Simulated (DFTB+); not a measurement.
**DFTB2-D4 run of CH2OS2 (SMILES OC(=S)S)**

Aim: the electronic atomisation energy of CH2OS2 at DFTB2-D4, from 5 runs. 

The calculation is run with DFTB+ 25.1.

10 further runs of the same task are left out: 1 that didn't finish, 9 set aside as unsound or not needed.

## (1) The structure to begin with

CH2OS2: 6 atoms, total charge 0, spin state singlet. SMILES: `OC(=S)S`. The shape is that of a GFN2-xTB optimisation. This is one conformer, not always the lowest.

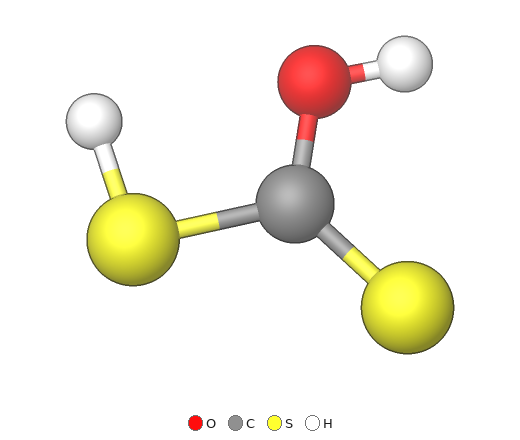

Viewed from a chosen angle; oxygen red, carbon grey, sulfur yellow, hydrogen white.

## (2) Energy and gradient at DFTB2-D4

geo.xyz

```xyz
6

O      0.737080     0.425460    -0.593210
C      0.057410    -0.301650     0.293140
S      0.725250    -1.414610     1.268250
S     -1.650450     0.083340     0.280890
H      1.680450     0.198910    -0.572930
H     -1.549740     1.008550    -0.676140
```

dftb_in.hsd

```
Geometry = xyzFormat {
  <<< "geo.xyz"
}

Hamiltonian = DFTB {
  SCC = Yes
  SlaterKosterFiles = Type2FileNames {
    Prefix = "slakos/"
    Separator = ""
    Suffix = ".spl"
    LowerCaseTypeName = Yes
  }
  MaxAngularMomentum = {
    O = "p"
    C = "p"
    S = "d"
    H = "s"
  }
  Charge = 0
  SCCTolerance = 1e-08
  MaxSCCIterations = 300
  Filling = Fermi {
    Temperature [K] = 300
  }
  SpinPolarisation = Colinear {
    UnpairedElectrons = 0
  }
  SpinConstants = {
    ShellResolvedSpin = No
    O = -0.028
    C = -0.023
    S = -0.016
    H = -0.072
  }
  Dispersion = DftD4 {
    s6 = 1.0
    s8 = 1.2916225
    s9 = 0.0
    a1 = 0.5965326
    a2 = 4.8778602
  }
}

Analysis = {
  PrintForces = Yes
}

Options = {
  WriteResultsTag = Yes
}

ParserOptions = {
  ParserVersion = 14
}
```

Command:

```bash
$ dftb+ > output.log
```

Standard output:

```text
|  DFTB+ development version (commit: a23bfb2)

Reading input file 'dftb_in.hsd'
Parser version: 14

--------------------------------------------------------------------------------
Reading SK-files:
./slakos/oo.spl
./slakos/oc.spl
./slakos/os.spl
./slakos/oh.spl
./slakos/cc.spl
./slakos/cs.spl
./slakos/ch.spl
./slakos/ss.spl
./slakos/sh.spl
./slakos/hh.spl
Done.

Processed input in HSD format written to 'dftb_pin.hsd'

[... 49 lines left out ...]
--------------------------------------------------------------------------------

***  Geometry step: 0

 iSCC Total electronic   Diff electronic      SCC error
    1   -0.10816603E+02    0.00000000E+00    0.43682204E+00
    2   -0.10694685E+02   -0.10816603E+02    0.63965370E+00
    3   -0.10838497E+02    0.12191822E+00    0.16944236E+00
[... 10 lines of this table left out ...]
   14   -0.10848766E+02   -0.28421709E-12    0.85139669E-08

Total Energy:                      -10.6330691852 H         -289.3405 eV
Extrapolated to 0K:                -10.6330691852 H         -289.3405 eV
Total Mermin free energy:          -10.6330691852 H         -289.3405 eV
Force related energy:              -10.6330691852 H         -289.3405 eV

--------------------------------------------------------------------------------
--------------------------------------------------------------------------------
SCC                                    +       0.01 ( 81.6%)       0.03 ( 96.7%)
--------------------------------------------------------------------------------
Missing                                +       0.00 ( 18.4%)       0.00 (  3.3%)
Total                                  =       0.01 (100.0%)       0.03 (100.0%)
--------------------------------------------------------------------------------
```

detailed.out:

```text
Fermi distribution function

Calculation with static geometry

********************************************************************************
 iSCC Total electronic   Diff electronic      SCC error
   14   -0.10848766E+02   -0.28421709E-12    0.85139669E-08
********************************************************************************

 Total charge:    -0.00000000

 Atomic gross charges (e)
 Atom           Charge
    1      -0.32236769
    2       0.35681921
    3      -0.35122536
    4      -0.15424903
    5       0.32858192
    6       0.14244095

Nr. of electrons (up):     12.00000000
Atom populations (up)
 Atom       Population
    1       3.16118384
    2       1.82159040
    3       3.17561268
    4       3.07712451
    5       0.33570904
    6       0.42877952

l-shell populations (up)
 Atom Sh.   l       Population
    1   1   0       0.85552149
    1   2   1       2.30566235
    2   1   0       0.59532282
    2   2   1       1.22626758
    3   1   0       0.91586222
    3   2   1       2.24356034
    3   3   2       0.01619012
    4   1   0       0.89204245
[... 94 lines left out ...]
Band energy:                        -5.3770962435 H         -146.3182 eV
[... 7 lines left out ...]
Band energy:                        -5.3770962435 H         -146.3182 eV
[... 5 lines left out ...]
Energy H0:                         -10.8696820428 H         -295.7791 eV
Energy SCC:                          0.0209163935 H            0.5692 eV
Energy SPIN:                         0.0000000000 H            0.0000 eV
Total Electronic energy:           -10.8487656493 H         -295.2099 eV
Repulsive energy:                    0.2177984283 H            5.9266 eV
Dispersion energy:                  -0.0021019641 H           -0.0572 eV
Total energy:                      -10.6330691852 H         -289.3405 eV
Extrapolated to 0:                 -10.6330691852 H         -289.3405 eV
Total Mermin free energy:          -10.6330691852 H         -289.3405 eV
Force related energy:              -10.6330691852 H         -289.3405 eV

Non-constrained calculation

SCC converged

Total Forces
    1      0.008714192428      0.014635598882     -0.016633042261
    2     -0.011338908113      0.003279233717     -0.000995963200
    3      0.009222869974     -0.017571299635      0.015771638210
    4     -0.011300011536     -0.006386067420      0.009014264081
    5      0.009613763889     -0.002882190996      0.000776324996
    6     -0.004911906641      0.008924725452     -0.007933221825

Maximal derivative component:        0.175713E-01 au

Dipole moment:    0.21570725    0.84701257   -0.90235044 au
Dipole moment:    0.54827320    2.15289137   -2.29354623 Debye
```

It took 0.08 s on 1 thread of AMD EPYC 9R45 (Zen 5), shared host.

## (3) The C atom: the energy at DFTB2-D4

start.gen

```
1 C
C
   1  1      0.000000      0.000000      0.000000
```

dftb_in.hsd

```
Geometry = GenFormat {
  <<< "start.gen"
}

Hamiltonian = DFTB {
  SCC = Yes
  SlaterKosterFiles = Type2FileNames {
    Prefix = "slakos/"
    Separator = ""
    Suffix = ".spl"
    LowerCaseTypeName = Yes
  }
  MaxAngularMomentum {
    C = "p"
  }
  SCCTolerance = 1e-08
  MaxSCCIterations = 300
  Filling = Fermi {
    Temperature [Kelvin] = 300
  }
  SpinPolarisation = Colinear {
    UnpairedElectrons = 2
  }
  SpinConstants {
    ShellResolvedSpin = No
    C = -0.023
  }
  Dispersion = DftD4 {
    s6 = 1.0
    s8 = 1.2916225
    s9 = 0.0
    a1 = 0.5965326
    a2 = 4.8778602
  }
}

Options {
  WriteResultsTag = Yes
}

ParserOptions {
  ParserVersion = 14
}
```

Command:

```bash
$ dftb+ > run.log
```

Standard output:

```text
|  DFTB+ development version (commit: a23bfb2)

Reading input file 'dftb_in.hsd'
Parser version: 14

--------------------------------------------------------------------------------
Reading SK-files:
./slakos/cc.spl
Done.

Processed input in HSD format written to 'dftb_pin.hsd'

Starting initialization...
--------------------------------------------------------------------------------
OpenMP threads:              1
Chosen random seed:          370705572
Current stacksize:           unlimited
Mode:                        Static calculation
Self consistent charges:     Yes
SCC-tolerance:                 0.100000E-07
Max. scc iterations:                    300
Shell resolved Hubbard:      No
Spin polarisation:           Yes
Nr. of up electrons:             3.000000
Nr. of down electrons:           1.000000
Periodic boundaries:         No
Electronic solver:           Relatively robust
Mixer:                       Broyden mixer
Mixing parameter:                  0.200000
Nr. of chrg. vec. in memory:            300
Max. SCC-cycles:                        300
Electronic temperature:              0.950045E-03 H      0.258520E-01 eV
Initial charges:             Set automatically (system chrg:   0.000E+00)
Included shells:             C:  s, p
Using DFT-D4 dispersion corrections
Spin coupling constants:     C   1(s)-1(s):  -0.230000E-01
                             C   1(s)-2(p):  -0.230000E-01
                             C   2(p)-1(s):  -0.230000E-01
                             C   2(p)-2(p):  -0.230000E-01
Extra options:
                             Mulliken analysis

--------------------------------------------------------------------------------

***  Geometry step: 0

 iSCC Total electronic   Diff electronic      SCC error
    1   -0.14444937E+01    0.00000000E+00    0.50000000E+00
    2   -0.14444937E+01   -0.14444937E+01    0.00000000E+00

Total Energy:                       -1.4444936600 H          -39.3067 eV
Extrapolated to 0K:                 -1.4454007353 H          -39.3314 eV
Total Mermin free energy:           -1.4463078106 H          -39.3560 eV
Force related energy:               -1.4463078106 H          -39.3560 eV

--------------------------------------------------------------------------------
--------------------------------------------------------------------------------
--------------------------------------------------------------------------------
Missing                                +       0.00 (100.0%)       0.00 (100.0%)
Total                                  =       0.00 (100.0%)       0.00 (100.0%)
--------------------------------------------------------------------------------
```

detailed.out:

```text
Fermi distribution function

Calculation with static geometry

********************************************************************************
 iSCC Total electronic   Diff electronic      SCC error
    2   -0.14444937E+01   -0.14444937E+01    0.00000000E+00
********************************************************************************

 Total charge:     0.00000000

 Atomic gross charges (e)
 Atom           Charge
    1       0.00000000

Nr. of electrons (up):      3.00000000
Atom populations (up)
 Atom       Population
    1       3.00000000

l-shell populations (up)
 Atom Sh.   l       Population
    1   1   0       1.00000000
    1   2   1       2.00000000

Orbital populations (up)
 Atom Sh.   l   m       Population  Label
    1   1   0   0       1.00000000  s
    1   2   1  -1       0.66666667  p_y
    1   2   1   0       0.66666667  p_z
    1   2   1   1       0.66666667  p_x

Nr. of electrons (down):      1.00000000
Atom populations (down)
 Atom       Population
    1       1.00000000

l-shell populations (down)
 Atom Sh.   l       Population
    1   1   0       1.00000000
    1   2   1       0.00000000

Orbital populations (down)
 Atom Sh.   l   m       Population  Label
    1   1   0   0       1.00000000  s
    1   2   1  -1       0.00000000  p_y
    1   2   1   0       0.00000000  p_z
    1   2   1   1       0.00000000  p_x

Spin  up
Fermi level:                        -0.2396965893 H           -6.5225 eV
Band energy:                        -1.0316019400 H          -28.0713 eV
TS:                                  0.0018141506 H            0.0494 eV
Band free energy (E-TS):            -1.0334160906 H          -28.1207 eV
Extrapolated E(0K):                 -1.0325090153 H          -28.0960 eV
Input / Output electrons (up):      3.0000000000      3.0000000000

Spin  down
Fermi level:                        -0.3036234150 H           -8.2620 eV
Band energy:                        -0.4588917200 H          -12.4871 eV
TS:                                  0.0000000000 H            0.0000 eV
Band free energy (E-TS):            -0.4588917200 H          -12.4871 eV
Extrapolated E(0K):                 -0.4588917200 H          -12.4871 eV
Input / Output electrons (down):      1.0000000000      1.0000000000

Energy H0:                          -1.3984936600 H          -38.0549 eV
Energy SCC:                          0.0000000000 H            0.0000 eV
Energy SPIN:                        -0.0460000000 H           -1.2517 eV
Total Electronic energy:            -1.4444936600 H          -39.3067 eV
Repulsive energy:                    0.0000000000 H            0.0000 eV
Dispersion energy:                   0.0000000000 H            0.0000 eV
Total energy:                       -1.4444936600 H          -39.3067 eV
Extrapolated to 0:                  -1.4454007353 H          -39.3314 eV
Total Mermin free energy:           -1.4463078106 H          -39.3560 eV
Force related energy:               -1.4463078106 H          -39.3560 eV

Non-constrained calculation

SCC converged

Dipole moment:    0.00000000    0.00000000    0.00000000 au
Dipole moment:    0.00000000    0.00000000    0.00000000 Debye
```

It wrote band.out:

```text
 KPT            1  SPIN            1  KWEIGHT    1.0000000000000000     
     1    -14.9905  1.00000
     2     -6.5404  0.66667
     3     -6.5404  0.66667
     4     -6.5404  0.66667

 KPT            1  SPIN            2  KWEIGHT    1.0000000000000000     
     1    -12.4871  1.00000
     2     -4.0369  0.00000
     3     -4.0369  0.00000
     4     -4.0369  0.00000
```

Run time: 0.04 s. Hardware: 1 thread of AMD EPYC 9R45 (Zen 5), shared host.

## (4) The H atom: the energy at DFTB2-D4

start.gen

```
1 C
H
   1  1      0.000000      0.000000      0.000000
```

dftb_in.hsd: that of step 3 with these lines changed.

```diff
@@ -13,3 +13,3 @@
   MaxAngularMomentum {
-    C = "p"
+    H = "s"
   }
@@ -21,3 +21,3 @@
   SpinPolarisation = Colinear {
-    UnpairedElectrons = 2
+    UnpairedElectrons = 1
   }
@@ -25,3 +25,3 @@
     ShellResolvedSpin = No
-    C = -0.023
+    H = -0.072
   }
```

Command:

```bash
$ dftb+ > run.log
```

Standard output:

```text
|  DFTB+ development version (commit: a23bfb2)

Reading input file 'dftb_in.hsd'
Parser version: 14

--------------------------------------------------------------------------------
Reading SK-files:
./slakos/hh.spl
Done.

Processed input in HSD format written to 'dftb_pin.hsd'

Starting initialization...
--------------------------------------------------------------------------------
OpenMP threads:              1
Chosen random seed:          370705613
Current stacksize:           unlimited
Mode:                        Static calculation
Self consistent charges:     Yes
SCC-tolerance:                 0.100000E-07
Max. scc iterations:                    300
Shell resolved Hubbard:      No
Spin polarisation:           Yes
Nr. of up electrons:             1.000000
Nr. of down electrons:           0.000000
Periodic boundaries:         No
Electronic solver:           Relatively robust
Mixer:                       Broyden mixer
Mixing parameter:                  0.200000
Nr. of chrg. vec. in memory:            300
Max. SCC-cycles:                        300
Electronic temperature:              0.950045E-03 H      0.258520E-01 eV
[... 1 set-up line as earlier in the session ...]
Included shells:             H:  s
Using DFT-D4 dispersion corrections
Spin coupling constants:     H   1(s)-1(s):  -0.720000E-01
Extra options:
                             Mulliken analysis

--------------------------------------------------------------------------------

***  Geometry step: 0

 iSCC Total electronic   Diff electronic      SCC error
    1   -0.27460040E+00    0.00000000E+00    0.00000000E+00
    2   -0.27460040E+00   -0.27460040E+00    0.00000000E+00

Total Energy:                       -0.2746004000 H           -7.4723 eV
Extrapolated to 0K:                 -0.2746004000 H           -7.4723 eV
Total Mermin free energy:           -0.2746004000 H           -7.4723 eV
Force related energy:               -0.2746004000 H           -7.4723 eV

--------------------------------------------------------------------------------
--------------------------------------------------------------------------------
--------------------------------------------------------------------------------
Missing                                +       0.00 (100.0%)       0.00 (100.0%)
Total                                  =       0.00 (100.0%)       0.00 (100.0%)
--------------------------------------------------------------------------------
```

detailed.out:

```text
Fermi distribution function

Calculation with static geometry

********************************************************************************
 iSCC Total electronic   Diff electronic      SCC error
    2   -0.27460040E+00   -0.27460040E+00    0.00000000E+00
********************************************************************************

 Total charge:     0.00000000

 Atomic gross charges (e)
 Atom           Charge
    1       0.00000000

Nr. of electrons (up):      1.00000000
Atom populations (up)
 Atom       Population
    1       1.00000000

l-shell populations (up)
 Atom Sh.   l       Population
    1   1   0       1.00000000

Orbital populations (up)
 Atom Sh.   l   m       Population  Label
    1   1   0   0       1.00000000  s

Nr. of electrons (down):      0.00000000
Atom populations (down)
 Atom       Population
    1       0.00000000

l-shell populations (down)
 Atom Sh.   l       Population
    1   1   0       0.00000000

Orbital populations (down)
 Atom Sh.   l   m       Population  Label
    1   1   0   0       0.00000000  s

Spin  up
Fermi level:                         0.6395634129 H           17.4034 eV
Band energy:                        -0.3106004000 H           -8.4519 eV
TS:                                  0.0000000000 H            0.0000 eV
Band free energy (E-TS):            -0.3106004000 H           -8.4519 eV
Extrapolated E(0K):                 -0.3106004000 H           -8.4519 eV
Input / Output electrons (up):      1.0000000000      1.0000000000

Spin  down
Fermi level:                        -1.1167642129 H          -30.3887 eV
Band energy:                         0.0000000000 H            0.0000 eV
TS:                                  0.0000000000 H            0.0000 eV
Band free energy (E-TS):             0.0000000000 H            0.0000 eV
Extrapolated E(0K):                  0.0000000000 H            0.0000 eV
Input / Output electrons (down):      0.0000000000      0.0000000000

Energy H0:                          -0.2386004000 H           -6.4926 eV
Energy SCC:                          0.0000000000 H            0.0000 eV
Energy SPIN:                        -0.0360000000 H           -0.9796 eV
Total Electronic energy:            -0.2746004000 H           -7.4723 eV
Repulsive energy:                    0.0000000000 H            0.0000 eV
Dispersion energy:                   0.0000000000 H            0.0000 eV
Total energy:                       -0.2746004000 H           -7.4723 eV
Extrapolated to 0:                  -0.2746004000 H           -7.4723 eV
Total Mermin free energy:           -0.2746004000 H           -7.4723 eV
Force related energy:               -0.2746004000 H           -7.4723 eV

Non-constrained calculation

SCC converged

Dipole moment:    0.00000000    0.00000000    0.00000000 au
Dipole moment:    0.00000000    0.00000000    0.00000000 Debye
```

It wrote band.out:

```text
 KPT            1  SPIN            1  KWEIGHT    1.0000000000000000     
     1     -8.4519  1.00000

 KPT            1  SPIN            2  KWEIGHT    1.0000000000000000     
     1     -4.5334  0.00000
```

Run time: 0.04 s. Hardware: 1 thread of AMD EPYC 9R45 (Zen 5), shared host.

(Continued in part 2 of 2.)
